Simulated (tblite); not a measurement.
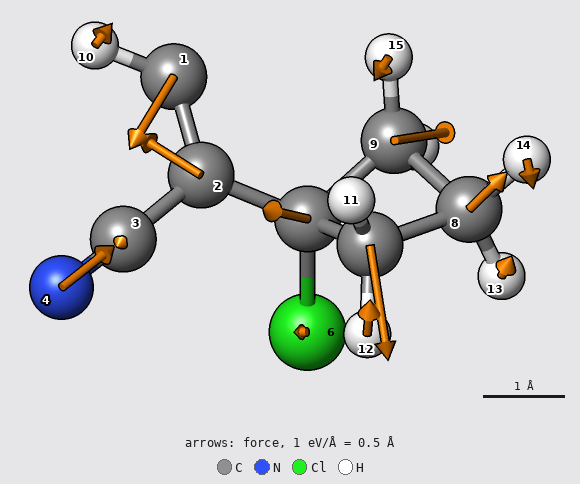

Starting geometry of C₇H₇ClN (multiplicity 2) with the computed forces as orange arrows. A ball-and-stick model, seen at a tilt.

Theory: GFN2-xTB geometry optimisation, gas phase (tblite). 

Question: What follows when this structure is relaxed?

Answer: It isn't relaxed: the largest force vector, on a C atom, is 3.26 eV/Å. The final displacements have little in common with the starting forces (cosine between the two patterns 0.12). An H atom moves most after the best rigid fit: 1.19 Å. Largest moves by element: H 1.19 Å, Cl 0.63 Å, C 0.43 Å, N 0.25 Å. Some distances before and after: C–H 1.139 → 1.086 Å, C–C 1.493 → 1.534 Å, C–C 1.466 → 1.427 Å, C–C 1.339 → 1.303 Å. Among the angles between lasting bonds that change: C–C–H 119.0° → 138.5°, C–C–Cl 116.0° → 107.1°, H–C–H 117.2° → 109.3°. Among other motions, torsion angles change about C–C by about 40°, C–C by about 40°, C–C by about 40°. The energy falls by 20.1 kcal/mol in 92 geometry steps.

The GFN2-xTB geometry optimisation behind this (16 atoms in its input) took 2.6 s of wall time on one thread of AMD EPYC, with a peak memory of 0.18 GiB. The host was shared with other jobs, which can slow a run.
